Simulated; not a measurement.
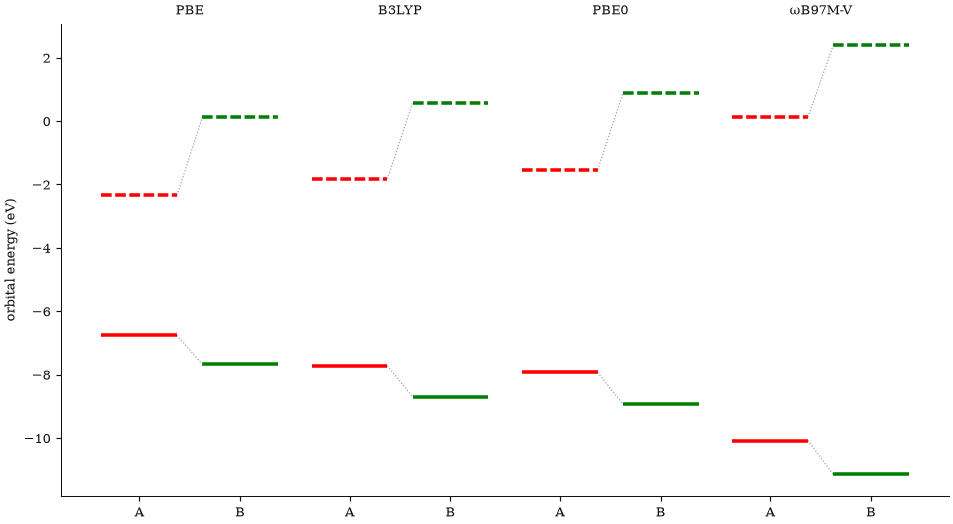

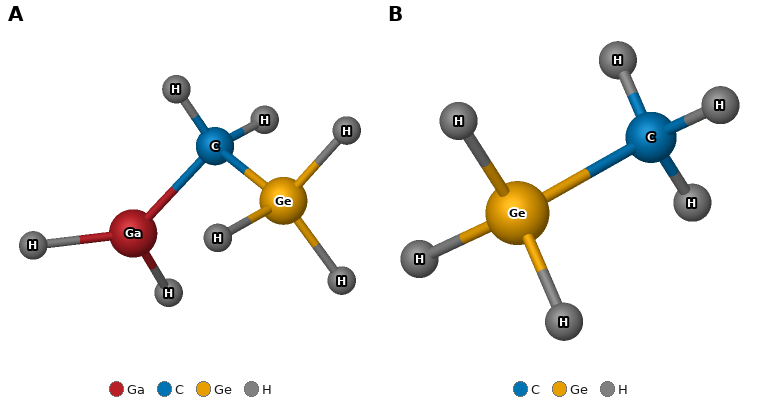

One change: A, CH₇GaGe (SMILES [GaH2][CH2][GeH3]), becomes B, CH₆Ge (SMILES [CH3][GeH3]). GaH₂ on C is replaced by H. HOMO (solid) and LUMO (dashed) computed in def2-TZVPP at PBE0-D4/def2-TZVP geometries, both minima by their frequencies, gas phase. Empty levels above zero depend strongly on the basis.

Q: What does the change do to HOMO and LUMO?

A: PBE: the HOMO falls by 0.91 eV, the LUMO rises by 2.45 eV, and the separation goes from 4.43 to 7.79 eV. B3LYP: the HOMO falls by 0.98 eV, the LUMO rises by 2.40 eV, and the separation goes from 5.90 to 9.28 eV. PBE0: the HOMO falls by 1.00 eV, the LUMO rises by 2.42 eV, and the separation goes from 6.39 to 9.81 eV. ωB97M-V: the HOMO falls by 1.07 eV, the LUMO rises by 2.27 eV, and the separation goes from 10.20 to 13.54 eV.

Q: Do the functionals agree on the effect?

A: They agree on the direction for both levels; the HOMO shift lies between −1.07 and −0.91 eV and the LUMO shift between 2.27 and 2.45 eV, while the separations themselves differ by up to 5.8 eV between functionals.
